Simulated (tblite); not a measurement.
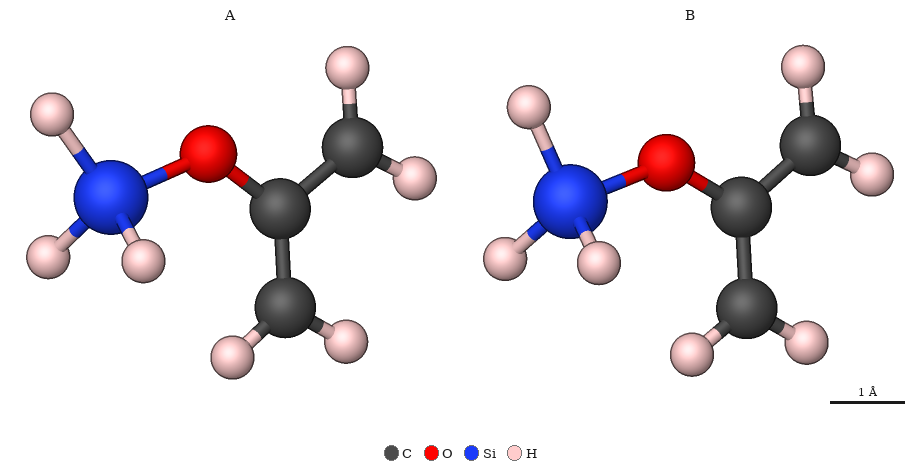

Two geometries of C₃H₇OSi (multiplicity 2), drawn at one scale. One is the start of a relaxation, the other its converged end. Style: ball-and-stick. Shown at a tilt.

Computed with GFN2-xTB geometry optimisation, gas phase in tblite. 

### Which one is relaxed?

Structure B is the relaxed one. The largest move after the best rigid fit is that of an H atom, 0.28 Å. Largest moves by element: H 0.28 Å, O 0.12 Å, Si 0.06 Å, C 0.05 Å. Some distances before and after: C–C 1.427 → 1.380 Å, C–C 1.343 → 1.377 Å, O–Si 1.654 → 1.622 Å, H–Si 1.483 → 1.454 Å. Bond angles that change, for instance: O–Si–H 109.7° → 99.1°, C–O–Si 126.5° → 134.5°, C–C–O 127.5° → 121.0°. The energy falls by 20.1 kJ/mol in 41 geometry steps. Cost: 0.17 s on 1 thread of Arm Neoverse V1, on a shared host.
